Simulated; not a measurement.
**Bi: single-point calculation**

Bi (R-3m, 2 atoms in the cell), computed with DFT, PBEsol, plane waves, PAW, spin-orbit coupling.

The structure was built on a prototype by a generator; it need not be a known phase. Figures and captions count atoms from 1; the log counts them from 0 in places.

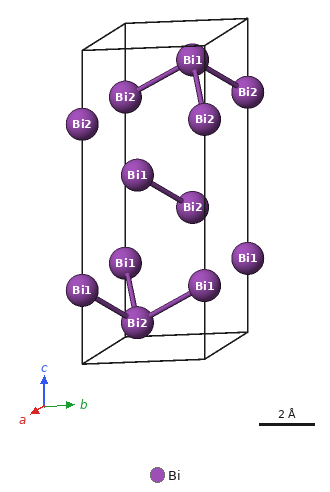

*The input geometry (ball-and-stick view of the cell 3 times as large as that of the calculation, set on its symmetry axes, seen slightly off an axis; atoms are numbered from 1 in the order of the input).*

Near neighbours in the crystal (not all of them lie inside the picture): Bi has 3 Bi at 3.09 Å.

Input:
```yaml
crystal:
  lattice:
    - [2.275937360384, 1.314013047693, 3.944132198894]
    - [-2.275937360384, 1.314013047693, 3.944132198894]
    - [0.0, -2.628026095336, 3.944132198911]
  atoms:
    - { symbol: Bi, position: [0.2351433769, 0.2351433769, 0.2351433769] }
    - { symbol: Bi, position: [0.7648566231, 0.7648566231, 0.7648566231] }
basis:
  ecutwfc: 420
  ecutrho_ratio: 4
  xc_grid: 3
kpoints:
  mp_grid: { grid: [8, 8, 8] }
hamiltonian:
  xc: pbesol
scf:
  occupations: { method: gaussian, width: 0.05 }
  mixing: { preconditioner: ldos }
output:
  forces: true
  stress: true
  write_density: true
  write_potential: true
  elf: true
  volumetric_format: npy
magnetization:
  noncollinear: true
  spin_orbit: true
```

Machine: 4 threads of Intel Xeon @ 2.50GHz (Skylake/Cascade Lake), 189 GiB of memory available, shared host.

Launched with:
```bash
dft run input.yaml --threads 4 --pin off --max-ram 9216MiB --backend cpu --events-out ev --progress --plain --runs-dir out
```

What the program printed:
```
Engine: dft, x86_64-unknown-linux-gnu
Pseudopotentials: kind: paw_fr
Pseudopotential: Bi, paw_fr, valence charge 15, recommended cutoff 420 eV (normal), Bi.paw#standard-fr
Functional definition: PBEsol
  exchange = pbesol_x
  correlation = pbesol_c
non-collinear run that drives no moment, with spin-orbit: no starting moment large enough to seed its density (crystal.atoms[].spin), no starting occupations that ask for one, no magnetisation constraint and no magnetic field, so the semilocal B_xc is pinned to zero
Crystal: 2 atoms, lattice volume = 70.772 Å³
Basis set: ecut = 420 eV, 1381 PW (Γ), exchange–correlation on 96×96×96 points (27 copies of the dense FFT grid, shifted against one another)
Bands: 38, of which v1, the nominal top of the filled ones, is band 30 counted from 1 (29 counted from 0)
Symmetry: 12 space group operations + 12 with time reversal
Magnetic group: BNS 166.98 (UNI 1328), of the structure as read, at distance tolerance 4.1e-5 Å
k-points: 65 of 512
Projection manifold: j_resolved (fully-relativistic pseudo-atomic orbitals)
Non-local potential: Bi, projectors of the file, l = 0: 2, l = 1: 4, l = 2: 4, l = 3: 4
PAW form: soft (Blöchl's): semilocal exchange-correlation on the pseudo side does not see the compensation charge
PAW frozen core: Bi, regenerated for the run's functional, and the local potential with it (the file was generated under x = pbe(κ = 0.804, μ = 0.2195149727645171), c = pbe(β = 0.06672455060314922))
PAW one-centre angular grid: Bi, 590 points (default); XC on 64 Gauss nodes
Initial density: superposition of atomic densities (chi_scale 0.1, normalization cell)
Initial wavefunctions: pseudopotential atomic-orbital guess
Functional: x = pbesol(κ = 0.804, μ = 0.12345679012345678), c = pbesol(β = 0.046)
spin=Noncollinear: LDOS preconditioning applied to the charge; magnetization (m_x, m_y, m_z) channels mix plain (no charge-response kernel on spin).
SCF iter   1: F=—  HF=-24565.821308 eV  |F-HF|=—  |Δ(HF+E_count)|=         —  Δρ=9.91e-3  dr2=6.83e-2  dr2_m=0.00e0 (ungated)  ethr=3.10e-3  |M|=0.00e0 ∫|m|=0.00e0 μB  |m|>n=0.0e0 m-floor=0.0e0 τ_xc=0.0e0  β_m=1.00  ⟨swp⟩=9.5  Hψ=6929  notcnv=0  defer=12
SCF iter   2: F=—  HF=-24565.814654 eV  |F-HF|=—  |Δ(HF+E_count)|=   6.65e-3  Δρ=2.91e-3  dr2=7.07e-3  dr2_m=0.00e0 (ungated)  ethr=2.28e-4  |M|=0.00e0 ∫|m|=0.00e0 μB  |m|>n=0.0e0 m-floor=0.0e0 τ_xc=0.0e0  β_m=0.93  ⟨swp⟩=3.4  Hψ=2600  notcnv=0  defer=192
SCF iter   3: F=—  HF=-24565.812801 eV  |F-HF|=—  |Δ(HF+E_count)|=   1.85e-3  Δρ=1.61e-3  dr2=2.72e-3  dr2_m=0.00e0 (ungated)  ethr=2.36e-5  |M|=0.00e0 ∫|m|=0.00e0 μB  |m|>n=0.0e0 m-floor=0.0e0 τ_xc=0.0e0  β_m=0.75  ⟨swp⟩=2.0  Hψ=2278  notcnv=0  defer=192
SCF iter   4: F=—  HF=-24565.811775 eV  |F-HF|=—  |Δ(HF+E_count)|=   1.03e-3  Δρ=4.14e-4  dr2=1.37e-4  dr2_m=0.00e0 (ungated)  ethr=9.07e-6  |M|=0.00e0 ∫|m|=0.00e0 μB  |m|>n=0.0e0 m-floor=0.0e0 τ_xc=0.0e0  β_m=0.74  ⟨swp⟩=2.0  Hψ=2108  notcnv=0  defer=192
SCF iter   5: F=—  HF=-24565.811712 eV  |F-HF|=—  |Δ(HF+E_count)|=   6.32e-5  Δρ=6.54e-5  dr2=5.83e-6  dr2_m=0.00e0 (ungated)  ethr=4.56e-7  |M|=0.00e0 ∫|m|=0.00e0 μB  |m|>n=0.0e0 m-floor=0.0e0 τ_xc=0.0e0  β_m=0.70  ⟨swp⟩=2.0  Hψ=2114  notcnv=0  defer=192
SCF iter   6: F=—  HF=-24565.811615 eV  |F-HF|=—  |Δ(HF+E_count)|=   9.75e-5  Δρ=9.57e-6  dr2=4.65e-8  dr2_m=0.00e0 (ungated)  ethr=3.33e-10  |M|=0.00e0 ∫|m|=0.00e0 μB  |m|>n=0.0e0 m-floor=0.0e0 τ_xc=0.0e0  β_m=0.78  ⟨swp⟩=14.2  Hψ=11070  notcnv=0
SCF iter   7: F=-24565.811615 eV  HF=-24565.811615 eV  |F-HF|=5.20e-10  |Δ(HF+E_count)|=   4.38e-9  Δρ=1.08e-6  dr2=1.10e-9  dr2_m=0.00e0 (ungated)  ethr=1.55e-10  |M|=0.00e0 ∫|m|=0.00e0 μB  |m|>n=0.0e0 m-floor=0.0e0 τ_xc=0.0e0  ⟨swp⟩=6.6  Hψ=7674  notcnv=0
SCF 1 converged in 7 iterations: F = -24565.811615 eV  dr2 = 1.10e-9
  greatest PAW one-centre occupation: 0.986 electrons in one spin orbital (limit 2), on the Bi atom at site 1 (counted from 0), in its partial waves of l = 2
```

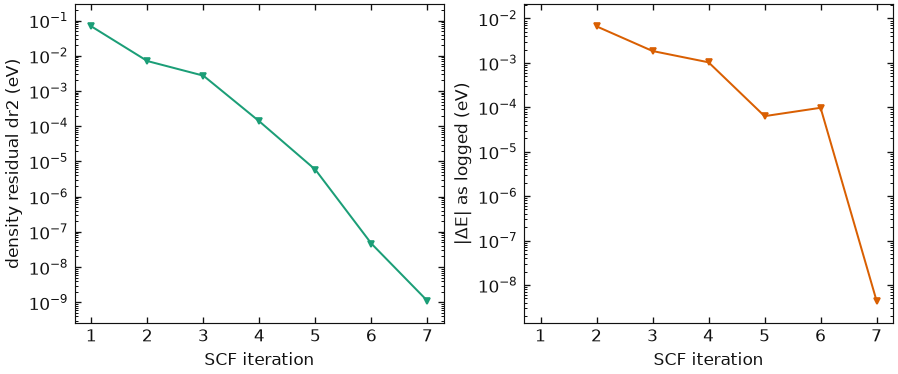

*Convergence of the self-consistent field: density residual dr2 and size of the energy change against the SCF iteration.*

The residual falls at every step.

```
SCF converged after 7 iterations
Magnetization: |M| = 0.0000 μB,  M = (+0.0000, +0.0000, +0.0000) μB
Absolute magnetization: 0.0000 μB (∫|m|)
  site 0: m = (+0.0000, +0.0000, +0.0000) μB, |m| = 0.0000 μB  (R = 1.27 Å)
  site 1: m = (+0.0000, +0.0000, +0.0000) μB, |m| = 0.0000 μB  (R = 1.27 Å)
Free energy (F): -24565.811615 eV
Harris-Foulkes:  -24565.811615 eV  (|F-HF|=5.20e-10)
Internal energy: -24565.811366 eV  (E = F + TS)
E sigma→0 (E₀):  -24565.811490 eV
Entropy (-TS):   -0.000249 eV (-0.125 meV/atom)
Fermi energy:    9.429125 eV
--- Per-component energies (eV) ---
  E_band       = -219.276439
  E_kinetic    = 608.610510
  E_local      = -3129.967461  (includes V_loc(G=0)·N_el)
  E_nonlocal   = 1125.134071
  E_hartree    = 1021.585454
  E_xc         = -301.129892
  E_vxc        = -288.614077  (∫ρ·V_xc dr)
  E_paw        = -21102.906637  (= ΣΔE_a)
  E_vpaw       = -577.609308  (= ΣTr[D̂ρ^β])
  E_aug_tail   = -0.000810  (compensation charges beyond the density's cutoff)
  E_ewald      = -2787.340918
  E_core_change = 0.204318  (= ΣΔE_core)
  E_smearing   = -0.000249  (= −TS)
  E_closure    = 0.000000  (closes the sum)
  Σ components = -24565.811615   (vs F -24565.811615, Δ=0.00e0)
--- Forces (eV/Å), atoms counted from 1 ---
  atom   1  Bi    -0.00000000    -0.00000000    -0.05531735
  atom   2  Bi     0.00000000     0.00000000     0.05531735
  max |Σ_I F_I| component: 2.08e-17 eV/Å
--- Stress (GPa, compression-positive) ---
        0.102870       0.000000       0.000000
        0.000000       0.102870      -0.000000
       -0.000000      -0.000000      -0.081235
  P = ⅓ Tr σ = 0.0415 GPa (0.415 kbar)
--- Band table (eV; the first three rows and the last of 65) ---
  k-point 0: bands = ["-14.7276", "-14.7276", "-14.7180", "-14.7180", "-14.6574", "-14.6574", "-14.6532", "-14.6532", "-11.8095", "-11.8095", "-11.7918", "-11.7918", "-11.7905", "-11.7905", "-11.5774", "-11.5774", "-11.5760", "-11.5760", "-11.5699", "-11.5699", "-3.4595", "-3.4595", "2.1429", "2.1429", "6.5496", "6.5496", "8.7599", "8.7599", "8.9864", "8.9864", "10.4227", "10.4227", "12.8537", "12.8537", "13.1645", "13.1645", "15.0013", "15.0013"]
  k-point 1: bands = ["-14.7246", "-14.7246", "-14.7155", "-14.7155", "-14.6581", "-14.6581", "-14.6541", "-14.6541", "-11.8035", "-11.8035", "-11.7963", "-11.7963", "-11.7720", "-11.7720", "-11.5972", "-11.5972", "-11.5786", "-11.5786", "-11.5714", "-11.5714", "-3.3140", "-3.3140", "1.8002", "1.8002", "6.6410", "6.6410", "8.7496", "8.7496", "8.9090", "8.9090", "10.2295", "10.2295", "12.3616", "12.3616", "12.6391", "12.6391", "14.5244", "14.5244"]
  k-point 2: bands = ["-14.7173", "-14.7173", "-14.7085", "-14.7085", "-14.6608", "-14.6608", "-14.6565", "-14.6565", "-11.7916", "-11.7916", "-11.7817", "-11.7817", "-11.7424", "-11.7424", "-11.6293", "-11.6293", "-11.6018", "-11.6018", "-11.5819", "-11.5819", "-2.8850", "-2.8850", "0.9429", "0.9429", "6.8628", "6.8628", "8.4866", "8.4866", "8.9722", "8.9722", "9.8039", "9.8039", "11.3256", "11.3256", "11.7971", "11.7971", "14.6701", "14.6701"]
  k-point 64: bands = ["-14.7106", "-14.7106", "-14.6919", "-14.6919", "-14.6668", "-14.6668", "-14.6660", "-14.6660", "-11.7737", "-11.7737", "-11.7429", "-11.7429", "-11.7356", "-11.7356", "-11.6414", "-11.6414", "-11.6265", "-11.6265", "-11.6182", "-11.6182", "-2.1730", "-2.1730", "-0.4009", "-0.4009", "7.6559", "7.6559", "8.0647", "8.0647", "9.5794", "9.5794", "9.7482", "9.7482", "10.4074", "10.4074", "10.6613", "10.6613", "16.4400", "16.4400"]
```

File rho_z.tsv:
```
# z_ang	rho[e/angstrom^3]	m_x[e/angstrom^3]	m_y[e/angstrom^3]	m_z[e/angstrom^3]	m_norm[e/angstrom^3]
# format = dft-planar-average/11
# lattice	2.275937360	1.314013048	3.944132199
# lattice	-2.275937360	1.314013048	3.944132199
# lattice	0.000000000	-2.628026095	3.944132199
# sites	2
# site	83	0.000000000	0.000000000	2.782309693
# site	83	0.000000000	0.000000000	9.050086904
0.000000	2.490686e-1	0.000000e0	0.000000e0	0.000000e0	0.000000e0
0.148109	2.665487e-1	0.000000e0	0.000000e0	0.000000e0	0.000000e0
0.296218	3.161942e-1	0.000000e0	0.000000e0	0.000000e0	0.000000e0
0.444327	3.888271e-1	0.000000e0	0.000000e0	0.000000e0	0.000000e0
0.592435	4.704743e-1	0.000000e0	0.000000e0	0.000000e0	0.000000e0
0.740544	5.468805e-1	0.000000e0	0.000000e0	0.000000e0	0.000000e0
0.888653	6.060677e-1	0.000000e0	0.000000e0	0.000000e0	0.000000e0
1.036762	6.383893e-1	0.000000e0	0.000000e0	0.000000e0	0.000000e0
1.184871	6.372971e-1	0.000000e0	0.000000e0	0.000000e0	0.000000e0
1.332980	6.025747e-1	0.000000e0	0.000000e0	0.000000e0	0.000000e0
1.481088	5.403771e-1	0.000000e0	0.000000e0	0.000000e0	0.000000e0
1.629197	4.598599e-1	0.000000e0	0.000000e0	0.000000e0	0.000000e0
1.777306	3.724726e-1	0.000000e0	0.000000e0	0.000000e0	0.000000e0
1.925415	2.914184e-1	0.000000e0	0.000000e0	0.000000e0	0.000000e0
2.073524	2.301151e-1	0.000000e0	0.000000e0	0.000000e0	0.000000e0
2.221633	1.966634e-1	0.000000e0	0.000000e0	0.000000e0	0.000000e0
2.369742	1.872590e-1	0.000000e0	0.000000e0	0.000000e0	0.000000e0
2.517850	1.966634e-1	0.000000e0	0.000000e0	0.000000e0	0.000000e0
2.665959	2.301151e-1	0.000000e0	0.000000e0	0.000000e0	0.000000e0
2.814068	2.914184e-1	0.000000e0	0.000000e0	0.000000e0	0.000000e0
2.962177	3.724726e-1	0.000000e0	0.000000e0	0.000000e0	0.000000e0
3.110286	4.598599e-1	0.000000e0	0.000000e0	0.000000e0	0.000000e0
3.258395	5.403771e-1	0.000000e0	0.000000e0	0.000000e0	0.000000e0
3.406503	6.025747e-1	0.000000e0	0.000000e0	0.000000e0	0.000000e0
3.554612	6.372971e-1	0.000000e0	0.000000e0	0.000000e0	0.000000e0
3.702721	6.383893e-1	0.000000e0	0.000000e0	0.000000e0	0.000000e0
3.850830	6.060677e-1	0.000000e0	0.000000e0	0.000000e0	0.000000e0
3.998939	5.468805e-1	0.000000e0	0.000000e0	0.000000e0	0.000000e0
4.147048	4.704743e-1	0.000000e0	0.000000e0	0.000000e0	0.000000e0
4.295157	3.888271e-1	0.000000e0	0.000000e0	0.000000e0	0.000000e0
4.443265	3.161942e-1	0.000000e0	0.000000e0	0.000000e0	0.000000e0
4.591374	2.665487e-1	0.000000e0	0.000000e0	0.000000e0	0.000000e0
```

File v_z.tsv:
```
# z_ang	v_es[eV]	v_tot[eV]	b_x[eV]	b_y[eV]	b_z[eV]
# format = dft-planar-average/11
# xc	pbesol
# density_cutoff_ev	1680
# datasets	Bi=:simpson_from_first_knot:soft:shift=-1419851
# lattice	2.275937360	1.314013048	3.944132199
# lattice	-2.275937360	1.314013048	3.944132199
# lattice	0.000000000	-2.628026095	3.944132199
# sites	2
# site	83	0.000000000	0.000000000	2.782309693
# site	83	0.000000000	0.000000000	9.050086904
0.000000	6.820094e0	-2.548910e0	0.000000e0	0.000000e0	0.000000e0
0.148109	6.499029e0	-2.907392e0	0.000000e0	0.000000e0	0.000000e0
0.296218	5.601745e0	-3.894528e0	0.000000e0	0.000000e0	0.000000e0
0.444327	4.337664e0	-5.263735e0	0.000000e0	0.000000e0	0.000000e0
0.592435	2.996725e0	-6.701772e0	0.000000e0	0.000000e0	0.000000e0
0.740544	1.833306e0	-7.939022e0	0.000000e0	0.000000e0	0.000000e0
0.888653	1.010655e0	-8.804607e0	0.000000e0	0.000000e0	0.000000e0
1.036762	6.047964e-1	-9.216236e0	0.000000e0	0.000000e0	0.000000e0
1.184871	6.374096e-1	-9.142605e0	0.000000e0	0.000000e0	0.000000e0
1.332980	1.113413e0	-8.580299e0	0.000000e0	0.000000e0	0.000000e0
1.481088	2.022613e0	-7.549814e0	0.000000e0	0.000000e0	0.000000e0
1.629197	3.302713e0	-6.119583e0	0.000000e0	0.000000e0	0.000000e0
1.777306	4.806706e0	-4.441264e0	0.000000e0	0.000000e0	0.000000e0
1.925415	6.299139e0	-2.758540e0	0.000000e0	0.000000e0	0.000000e0
2.073524	7.513777e0	-1.360797e0	0.000000e0	0.000000e0	0.000000e0
2.221633	8.262103e0	-4.787890e-1	0.000000e0	0.000000e0	0.000000e0
2.369742	8.504708e0	-1.877772e-1	0.000000e0	0.000000e0	0.000000e0
2.517850	8.262103e0	-4.787890e-1	0.000000e0	0.000000e0	0.000000e0
2.665959	7.513777e0	-1.360797e0	0.000000e0	0.000000e0	0.000000e0
2.814068	6.299139e0	-2.758540e0	0.000000e0	0.000000e0	0.000000e0
2.962177	4.806706e0	-4.441264e0	0.000000e0	0.000000e0	0.000000e0
3.110286	3.302713e0	-6.119583e0	0.000000e0	0.000000e0	0.000000e0
3.258395	2.022613e0	-7.549814e0	0.000000e0	0.000000e0	0.000000e0
3.406503	1.113413e0	-8.580299e0	0.000000e0	0.000000e0	0.000000e0
3.554612	6.374096e-1	-9.142605e0	0.000000e0	0.000000e0	0.000000e0
3.702721	6.047964e-1	-9.216236e0	0.000000e0	0.000000e0	0.000000e0
3.850830	1.010655e0	-8.804607e0	0.000000e0	0.000000e0	0.000000e0
3.998939	1.833306e0	-7.939022e0	0.000000e0	0.000000e0	0.000000e0
4.147048	2.996725e0	-6.701772e0	0.000000e0	0.000000e0	0.000000e0
4.295157	4.337664e0	-5.263735e0	0.000000e0	0.000000e0	0.000000e0
4.443265	5.601745e0	-3.894528e0	0.000000e0	0.000000e0	0.000000e0
4.591374	6.499029e0	-2.907392e0	0.000000e0	0.000000e0	0.000000e0
```

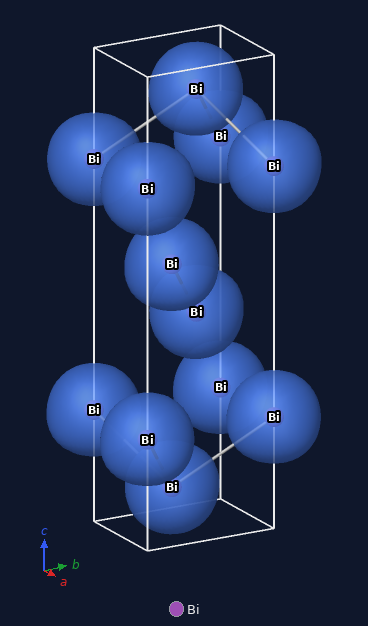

*Isosurface of the valence pseudo-density at 0.4 e/Å³ (blue), seen slightly off an axis. Sticks mark near contacts. The outline is the cell set on symmetry axes.*

At this value the density breaks into separate islands; it holds about 75 % of the electrons treated as valence (semicore included). It is pinched off along the Bi–Bi (3.09 Å) contacts. On the grid the lowest density along these lines, outside the cores, is 0.27 e/Å³ (Bi–Bi, 3.09 Å). Core electrons are frozen (PAW), so the fields are smoothed inside the atomic spheres.

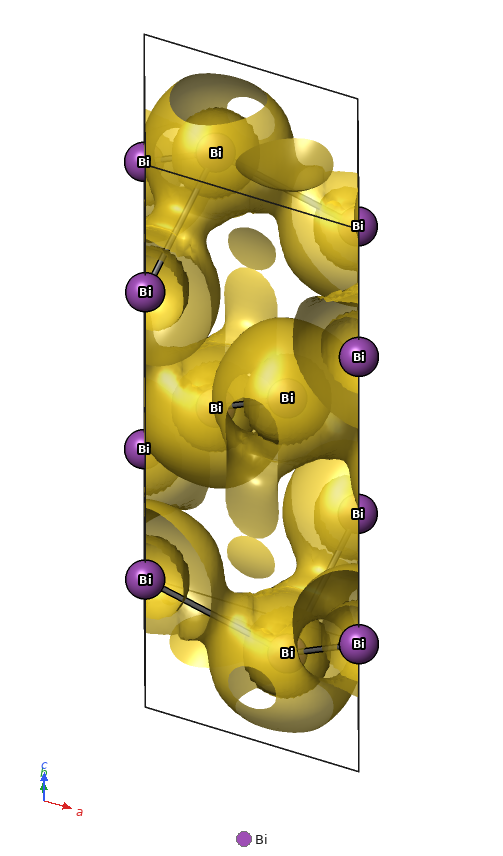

*Isosurface of the electron localisation function at 0.4 (yellow), seen at an oblique angle. Core shells and regions of very low density are left out. Sticks mark near contacts. The outline is the cell set on symmetry axes.*

Values along the shortest contacts: Bi–Bi (3.09 Å): the ELF is about 0.45 at the midpoint.

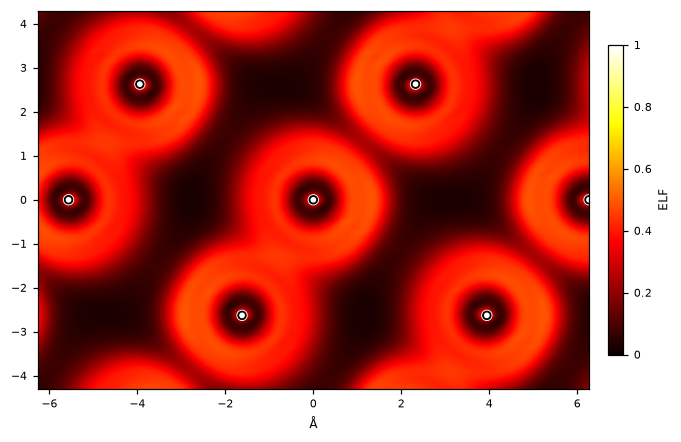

*ELF on the (110) plane of the conventional cell. Circles mark the nuclei in the plane (Bi).*

Bi–Bi (3.09 Å): the ELF is about 0.45 at the midpoint.

Key numbers:

| quantity | value |
| --- | --- |
| outcome | converged |
| space group (tolerance 0.01 Å) | R-3m (166) |
| electrons treated | 30 |
| free energy | −24565.8116 eV |
| Fermi energy | 9.429 eV |
| net moment of the cell | 0.00 μB |
| integrated absolute moment | 0.00 μB |
| pressure | 0.04 GPa |
| largest force (length of the vector) | 0.055 eV/Å |
| wall time | 24 s (CPU time 84 s) |
| peak memory | 0.74 GiB |

Settings chosen away from the usual ones: basis.xc_grid = 3, scf.mixing.preconditioner = "ldos".
